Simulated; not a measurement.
# Run report: CH$_{7}$Si, geometry relaxation

System: CH$_{7}$Si, multiplicity 2.
Method: UHF/def2-SVP.

The input holds or restrains some coordinates. Figures and captions count atoms from 1; the log counts them from 0 in places.

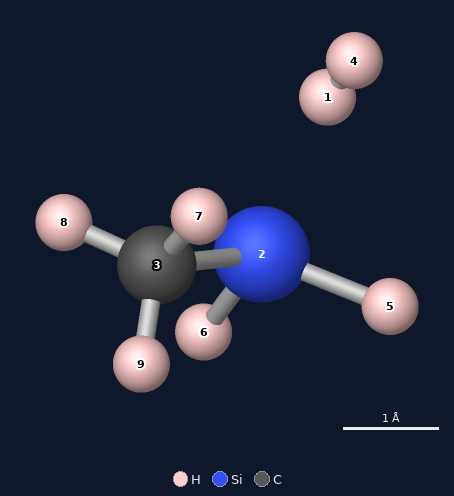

Fig. 1: The structure as given in the input (ball-and-stick view, seen at a tilt; atoms are numbered from 1 in the order of the input). Bond lengths as drawn: C–H 1.09 Å, C–Si 1.89 Å, H–H 0.67 Å and H–Si 1.48 to 1.49 Å.

Results in brief:

- outcome: converged under the restraints of the input
- total energy: −8997.3359 eV
- mean-field energy: −8997.3359 eV
- ⟨S²⟩: 0.755
- largest force (length of the vector) at the end, held atoms and coordinates included: 4.643 eV/Å
- hardware: 1 thread of Arm Neoverse V1, 24 GiB of memory available, shared host
- wall time: 5.5 s
- peak memory: 0.12 GiB

The input:
```yaml
crystal:
  periodic: [false, false, false]
  atoms:
    - { symbol: H, position_ang: [-0.734552, -0.261611, 1.604773] }
    - { symbol: Si, position_ang: [-0.692893, -0.599562, -0.254301] }
    - { symbol: C, position_ang: [0.940604, 0.344329, -0.409063] }
    - { symbol: H, position_ang: [-0.703582, 0.149596, 2.12775] }
    - { symbol: H, position_ang: [-1.853487, 0.32203, -0.344894] }
    - { symbol: H, position_ang: [-0.792067, -1.566383, -1.385858] }
    - { symbol: H, position_ang: [1.023664, 1.125658, 0.347609] }
    - { symbol: H, position_ang: [1.791166, -0.331571, -0.295369] }
    - { symbol: H, position_ang: [1.021045, 0.817519, -1.390747] }
magnetization:
  spin_polarized: true
  initial_magnetization: 1
basis:
  gaussian: { orbitals: def2-SVP }
hamiltonian:
  xc: hf
output:
  forces: true
relax:
  f_tol: 0.02
  max_steps: 50
  escape_saddle: false
  constraints: [{ distance: [0, 3] }, { distance: [0, 1] }]
```

Run as:
```bash
dft run input.yaml --threads 1 --pin off --max-ram 2560MiB --backend cpu --events-out ev --progress --plain --runs-dir out
```

The program's output:
```
The last accepted step is kept in [file] (removed where the run ends without a failure and the disk answers)
Engine: dft, aarch64-unknown-linux-gnu
Functional definition: HF
  exchange = exact_x
  correlation = 0
717 factors; integrals over basis functions are off by at most 3.4e-4 eV
mean field evaluation 1: about -8995.5450 eV, gradient 1.5e1 eV
mean field evaluation 2: about -8995.5661 eV, gradient 1.5e1 eV
mean field evaluation 4: about -8997.2851 eV, gradient 1.9e0 eV
mean field evaluation 8: about -8997.3275 eV, gradient 1.3e-1 eV
mean field -8997.32798428 eV, -330.6457048143 hartree, gradient 1.3e-5 eV, S^2 0.755629; 0 other end points of the search recorded, 0 dependent functions left out
the calculation of the forces begins
reference -8997.32798428 eV, -330.6457048143 hartree; 14, 13 occupied and 53, 54 virtual orbitals, 717 factors
relax step   1: F+E_penalty+E_count = -8997.32798428 eV  Δ(F+E_penalty+E_count) = +0.000e0 eV  max|allowed force component| = 9.578e-2 eV/Å  Δτ_max = 0.0000 Å  (36 SCF iters, accepted)
  distance H 0 - H 3 held at 0.665999 Å   reaction = -4.8258e0 eV/Å
  distance H 0 - Si 1 held at 1.890001 Å   reaction = -1.8940e0 eV/Å
these checks for a lower state are left out or cut short: starts, cluster_reference, orbital_swaps, neighbouring_geometries, increment
717 factors; integrals over basis functions are off by at most 3.4e-4 eV
mean field evaluation 16: about -8997.3334 eV, gradient 7.0e-5 eV
mean field -8997.33342089 eV, -330.6459046061 hartree, gradient 1.2e-5 eV, S^2 0.755170; 0 other end points of the search recorded, 0 dependent functions left out
the calculation of the forces begins
reference -8997.33342089 eV, -330.6459046061 hartree; 14, 13 occupied and 53, 54 virtual orbitals, 717 factors
relax step   2: F+E_penalty+E_count = -8997.33342089 eV  Δ(F+E_penalty+E_count) = -5.437e-3 eV  max|allowed force component| = 6.841e-2 eV/Å  Δτ_max = 0.0901 Å  (34 SCF iters, accepted)
  distance H 0 - H 3 held at 0.665999 Å   reaction = -4.6336e0 eV/Å
  distance H 0 - Si 1 held at 1.890001 Å   reaction = -1.7878e0 eV/Å
these checks for a lower state are left out or cut short: starts, cluster_reference, orbital_swaps, neighbouring_geometries, increment
717 factors; integrals over basis functions are off by at most 3.4e-4 eV
mean field -8997.33548782 eV, -330.6459805644 hartree, gradient 2.2e-5 eV, S^2 0.755141; 0 other end points of the search recorded, 0 dependent functions left out
the calculation of the forces begins
reference -8997.33548782 eV, -330.6459805644 hartree; 14, 13 occupied and 53, 54 virtual orbitals, 717 factors
relax step   3: F+E_penalty+E_count = -8997.33548782 eV  Δ(F+E_penalty+E_count) = -2.067e-3 eV  max|allowed force component| = 2.705e-2 eV/Å  Δτ_max = 0.0276 Å  (27 SCF iters, accepted)
  distance H 0 - H 3 held at 0.665999 Å   reaction = -4.6617e0 eV/Å
  distance H 0 - Si 1 held at 1.890001 Å   reaction = -1.8353e0 eV/Å
these checks for a lower state are left out or cut short: starts, cluster_reference, orbital_swaps, neighbouring_geometries, increment
717 factors; integrals over basis functions are off by at most 3.4e-4 eV
mean field -8997.33582177 eV, -330.6459928368 hartree, gradient 1.6e-5 eV, S^2 0.755059; 0 other end points of the search recorded, 0 dependent functions left out
the calculation of the forces begins
reference -8997.33582177 eV, -330.6459928368 hartree; 14, 13 occupied and 53, 54 virtual orbitals, 717 factors
relax step   4: F+E_penalty+E_count = -8997.33582177 eV  Δ(F+E_penalty+E_count) = -3.339e-4 eV  max|allowed force component| = 2.177e-2 eV/Å  Δτ_max = 0.0111 Å  (29 SCF iters, accepted)
  distance H 0 - H 3 held at 0.665999 Å   reaction = -4.6523e0 eV/Å
  distance H 0 - Si 1 held at 1.890001 Å   reaction = -1.8512e0 eV/Å
these checks for a lower state are left out or cut short: starts, cluster_reference, orbital_swaps, neighbouring_geometries, increment
717 factors; integrals over basis functions are off by at most 3.4e-4 eV
mean field evaluation 32: about -8997.3141 eV, gradient 1.5e-1 eV
mean field -8997.33588483 eV, -330.6459951540 hartree, gradient 2.2e-5 eV, S^2 0.755029; 0 other end points of the search recorded, 0 dependent functions left out
the calculation of the forces begins
reference -8997.33588483 eV, -330.6459951540 hartree; 14, 13 occupied and 53, 54 virtual orbitals, 717 factors
relax step   5: F+E_penalty+E_count = -8997.33588483 eV  Δ(F+E_penalty+E_count) = -6.306e-5 eV  max|allowed force component| = 1.126e-2 eV/Å  Δτ_max = 0.0052 Å  (26 SCF iters, accepted)
  distance H 0 - H 3 held at 0.665999 Å   reaction = -4.6446e0 eV/Å
  distance H 0 - Si 1 held at 1.890001 Å   reaction = -1.8501e0 eV/Å
```

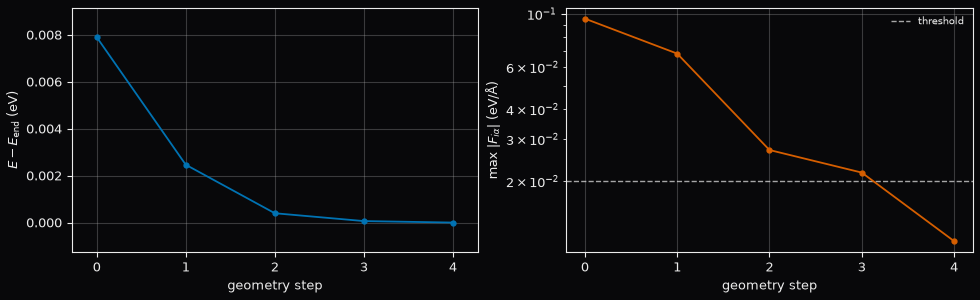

Fig. 2: Progress of the restrained relaxation, step by step (the first geometry is step 0 here and step 1 in the log).

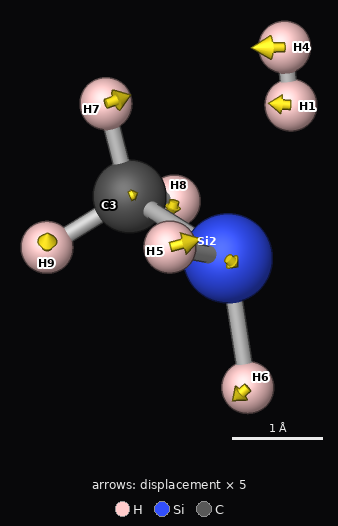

Fig. 3: The starting structure with the displacements as yellow arrows, magnified 5 times (ball-and-stick view, seen at a tilt). The two geometries are laid on each other by the best rigid fit. The atom that moves furthest after the best rigid fit is H4 (0.080 Å). By element the largest moves are H 0.080 Å, Si 0.036 Å, C 0.021 Å. Over 4 geometry steps the energy falls by 0.008 eV. Largest force component left free by the constraints: 0.096 eV/Å at the start, 0.011 eV/Å at the end. (Atoms are counted from 1 in the order of the input.)

```
717 factors; integrals over basis functions are off by at most 3.4e-4 eV
mean field -8997.33588483 eV, -330.6459951540 hartree, gradient 2.2e-5 eV, S^2 0.755029; 1 other end points of the search recorded, 0 dependent functions left out
the calculation of the forces begins
reference -8997.33588483 eV, -330.6459951540 hartree; 14, 13 occupied and 53, 54 virtual orbitals, 717 factors
Total energy: -8997.33588483 eV, -330.6459951540 hartree
Atom 0 at    -0.732671    -0.213234     1.581159 Å, force    -0.196806    -2.601928    -1.730468 eV/Å
Atom 1 at    -0.683771    -0.633654    -0.260840 Å, force     0.046071    -0.412041    -1.806302 eV/Å
Atom 2 at     0.941578     0.331177    -0.391763 Å, force    -0.003756     0.011262     0.005444 eV/Å
Atom 3 at    -0.711166     0.219037     2.087355 Å, force     0.150775     3.012958     3.529041 eV/Å
Atom 4 at    -1.859318     0.272123    -0.290766 Å, force     0.001778    -0.002223     0.001062 eV/Å
Atom 5 at    -0.783740    -1.554231    -1.432322 Å, force     0.000920     0.000944     0.002854 eV/Å
Atom 6 at     1.041061     1.082038     0.393041 Å, force     0.002903    -0.002539    -0.002855 eV/Å
Atom 7 at     1.796984    -0.344922    -0.329179 Å, force    -0.002307    -0.003057     0.000131 eV/Å
Atom 8 at     0.990941     0.841670    -1.356785 Å, force     0.000423    -0.003376     0.001093 eV/Å
Dipole moment:     0.118520     0.079167     0.147411 e Å
```

Trajectory as extended XYZ (Å, eV, eV/Å), 5 frames, from step=1 to step=5:
```
9
Properties=species:S:1:pos:R:3:forces:R:3 step=1 energy=-8997.32798
H    -0.7346   -0.2616    1.6048   -0.2558  -2.5920  -1.9957
Si   -0.6929   -0.5996   -0.2543    0.0366  -0.4143  -1.9101
C     0.9406    0.3443   -0.4091    0.0400   0.0321   0.0958
H    -0.7036    0.1496    2.1277    0.2213   2.9855   3.7548
H    -1.8535    0.3220   -0.3449   -0.0043   0.0114   0.0768
H    -0.7921   -1.5664   -1.3859   -0.0108  -0.0153  -0.0294
H     1.0237    1.1257    0.3476    0.0277   0.0162   0.0086
H     1.7912   -0.3316   -0.2954   -0.0079  -0.0013   0.0020
H     1.0210    0.8175   -1.3907   -0.0467  -0.0224  -0.0028
9
Properties=species:S:1:pos:R:3:forces:R:3 step=2 energy=-8997.33342
H    -0.7151   -0.2177    1.5719   -0.2600  -2.6447  -1.7106
Si   -0.6913   -0.6324   -0.2718    0.0026  -0.3954  -1.7059
C     0.9345    0.3330   -0.3854    0.0505   0.0217  -0.0490
H    -0.6838    0.2190    2.0738    0.2055   3.0486   3.5204
H    -1.8573    0.2881   -0.3078    0.0077  -0.0461  -0.0187
H    -0.7949   -1.5798   -1.4228    0.0178   0.0684  -0.0087
H     1.0243    1.0798    0.4068   -0.0112  -0.0517  -0.0541
H     1.7918   -0.3421   -0.3183   -0.0258   0.0264  -0.0081
H     0.9918    0.8521   -1.3466    0.0129  -0.0272   0.0347
9
Properties=species:S:1:pos:R:3:forces:R:3 step=3 energy=-8997.33549
H    -0.7280   -0.2203    1.5815   -0.1954  -2.6219  -1.7504
Si   -0.6861   -0.6302   -0.2630    0.0299  -0.4046  -1.7873
C     0.9403    0.3325   -0.3927    0.0196   0.0271   0.0031
H    -0.7067    0.2121    2.0876    0.1494   3.0293   3.5465
H    -1.8557    0.2843   -0.3007    0.0058  -0.0215   0.0004
H    -0.7888   -1.5652   -1.4230    0.0043   0.0225  -0.0039
H     1.0342    1.0843    0.3930    0.0049  -0.0204  -0.0222
H     1.7973   -0.3419   -0.3255   -0.0169   0.0070  -0.0017
H     0.9934    0.8443   -1.3574   -0.0016  -0.0174   0.0156
9
Properties=species:S:1:pos:R:3:forces:R:3 step=4 energy=-8997.33582
H    -0.7331   -0.2154    1.5819   -0.2054  -2.6088  -1.7357
Si   -0.6840   -0.6330   -0.2607    0.0422  -0.4095  -1.8105
C     0.9416    0.3312   -0.3925    0.0024   0.0218   0.0106
H    -0.7103    0.2172    2.0879    0.1591   3.0193   3.5325
H    -1.8575    0.2759   -0.2938    0.0038  -0.0081   0.0034
H    -0.7853   -1.5571   -1.4294    0.0018   0.0044   0.0029
H     1.0390    1.0821    0.3929    0.0067  -0.0082  -0.0098
H     1.7982   -0.3436   -0.3293   -0.0090  -0.0009   0.0000
H     0.9912    0.8428   -1.3571   -0.0016  -0.0099   0.0066
9
Properties=species:S:1:pos:R:3:forces:R:3 step=5 energy=-8997.33589
H    -0.7327   -0.2132    1.5812   -0.1968  -2.6019  -1.7305
Si   -0.6838   -0.6337   -0.2608    0.0461  -0.4120  -1.8063
C     0.9416    0.3312   -0.3918   -0.0038   0.0113   0.0054
H    -0.7112    0.2190    2.0874    0.1508   3.0130   3.5290
H    -1.8593    0.2721   -0.2908    0.0018  -0.0022   0.0011
H    -0.7837   -1.5542   -1.4323    0.0009   0.0009   0.0029
H     1.0411    1.0820    0.3930    0.0029  -0.0025  -0.0029
H     1.7970   -0.3449   -0.3292   -0.0023  -0.0031   0.0001
H     0.9909    0.8417   -1.3568    0.0004  -0.0034   0.0011
```
